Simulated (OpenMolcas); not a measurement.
# C2H2FSi− (SMILES C#C[SiH-]F): FNO-MP2/Ahlrichs_VDZ (RICD fitting, electric field 0.005 a.u., field axis x, virtual fraction 0.6)

Aim: the energy difference between two shapes of C2H2FSi− at FNO-MP2/Ahlrichs_VDZ (RICD fitting, electric field 0.005 a.u., field axis x, virtual fraction 0.6), from 2 runs. 

The calculation is run with OpenMolcas 26.06.

4 further runs of the same task are left out: 4 set aside as unsound or not needed.

### Step 1. The structure to begin with

The species is C2H2FSi− (6 atoms), meant as a singlet with charge -1. As SMILES, `C#C[SiH-]F`. Geometry: relaxed at GFN2-xTB.

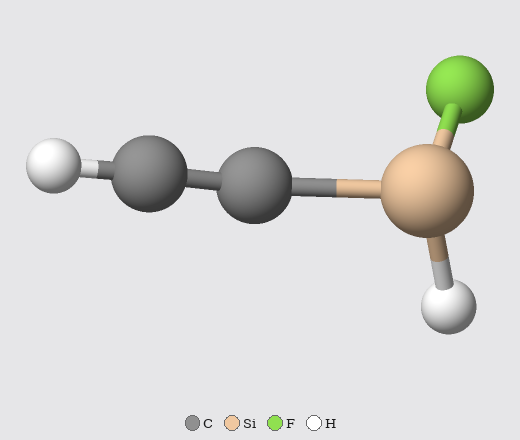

Viewed from a chosen angle; carbon grey, silicon light orange, fluorine green, hydrogen white.

### Step 2. The energy at FNO-MP2/Ahlrichs_VDZ (RICD fitting, electric field 0.005 a.u., field axis x, virtual fraction 0.6)

mol.xyz

```xyz
6

C      1.111270    -0.445760    -1.230420
C      0.327710    -0.094560    -0.377550
Si    -0.326790     0.561260     1.245330
F     -1.396830    -0.723260     1.675750
H      1.713780    -0.774250    -2.040660
H     -1.429140     1.476570     0.727570
```

job.input

```
>>> EXPORT MOLCAS_PRINT=2
&GATEWAY
Coord=mol.xyz
Basis=Ahlrichs_VDZ
Group=NoSym
RICD
&SEWARD
&FFPT
Dipole
X -0.005
&SCF
Charge=-1
PrOrbitals=0
&MBPT2
FNOMP2=0.6
DoMP2
Frozen=8
```

The run is started by

```bash
$ export MOLCAS_MEM=1860
$ pymolcas job.input > job.log
```

Log:

```text
--- Start Module: gateway ---
[...]
--- Stop Module: gateway /rc=_RC_ALL_IS_WELL_ ---
[...]
      Basis functions           44
[...]
--- Start Module: scf ---
[...]
       Convergence after  17 Iterations
[...]
::    Total SCF energy                               -464.9381286768
[...]
      Total spin, S                                     0.0000000000
[...]
      Total electronic charge=   38.000000
      Total            charge=   -1.000000
[...]
      Dipole Moment (debye):
      Origin of the operator (angstrom)=   -0.2483   -0.0523    0.6310
                   X=  1.9996E+00               Y= -9.3100E-01               Z= -2.4444E+00           Total=  3.2925E+00
      Center of Charge (angstrom)
[...]
--- Stop Module: scf /rc=_RC_ALL_IS_WELL_ ---
--- Start Module: mbpt2 ---
[...]
WARNING!
Default frozen orbitals as non valence orbitals is overwritten by user input.
Default values:   5
[...]
       Reference weight ( Cref**2 )         =        0.88379
::    Total MBPT2 energy                             -465.2496664781
[...]
--- Stop Module: mbpt2 /rc=_RC_ALL_IS_WELL_ ---
[...]
```

It took 2 s on 1 thread of Arm Neoverse V1, shared host; peak memory 0.25 GiB.

### Step 3. The distorted shape at the same level

mol.xyz

```xyz
6

C      1.027067    -0.376131    -1.155618
C      0.046698    -0.155925    -0.464956
Si    -0.349660     0.533831     1.270333
F     -1.223856    -0.548624     1.692160
H      1.687138    -0.751107    -2.015062
H     -1.229100     1.507395     0.705597
```

job.inp

```
&GATEWAY
  Coord=mol.xyz
  Basis=Ahlrichs_VDZ
  Group=NoSym
  RICD

&SEWARD

&FFPT
  Dipole
  X -0.005

&SCF
  Charge=-1
  PrOrbitals=0

&MBPT2
  FNOMP2=0.6
  DoMP2
  Frozen=8
```

The run is started by

```bash
$ export MOLCAS_MEM=1860
$ pymolcas job.inp > job.log
```

Log:

```text
--- Start Module: gateway ---
[...]
--- Stop Module: gateway /rc=_RC_ALL_IS_WELL_ ---
[...]
      Basis functions           44
[...]
--- Start Module: scf ---
[...]
       Convergence after  17 Iterations
[...]
::    Total SCF energy                               -464.8465921470
[...]
      Total spin, S                                     0.0000000000
[...]
      Total electronic charge=   38.000000
      Total            charge=   -1.000000
[...]
      Dipole Moment (debye):
      Origin of the operator (angstrom)=   -0.2697   -0.0152    0.6428
                   X=  7.7591E-01               Y= -1.4325E+00               Z= -1.4403E+00           Total=  2.1745E+00
      Center of Charge (angstrom)
[...]
--- Stop Module: scf /rc=_RC_ALL_IS_WELL_ ---
--- Start Module: mbpt2 ---
[...]
WARNING!
Default frozen orbitals as non valence orbitals is overwritten by user input.
Default values:   5
[...]
       Reference weight ( Cref**2 )         =        0.88163
::    Total MBPT2 energy                             -465.1584739120
[...]
--- Stop Module: mbpt2 /rc=_RC_ALL_IS_WELL_ ---
[...]
```

Wall time 2 s (1 thread of Arm Neoverse V1, shared host); peak memory 0.25 GiB.

### Step 4. Results

Level: FNO-MP2/Ahlrichs_VDZ (RICD fitting, electric field 0.005 a.u., field axis x, virtual fraction 0.6), 8 core orbitals frozen.

| quantity | value |
| --- | --- |
| first shape: total energy | -465.24967 Eh |
| first shape: HOMO–LUMO gap (to an unbound level, set by the basis) | 10.85 eV |
| first shape: correlation energy (8 core orbitals frozen) | -311.5 mEh |
| distorted shape: total energy | -465.15847 Eh |
| distorted shape: HOMO–LUMO gap (to an unbound level, set by the basis) | 10.32 eV |
| distorted shape: correlation energy (8 core orbitals frozen) | -311.9 mEh |
| energy change with the atoms displaced | 2.481 eV |

**Reading.** With the atoms displaced the energy rises by 2.48 eV (239 kJ/mol). The first shape isn't relaxed at this level, so the change isn't measured from a minimum. Mulliken charges (first shape) of the mean-field density run from -0.71 on F4 to +0.80 on Si3.
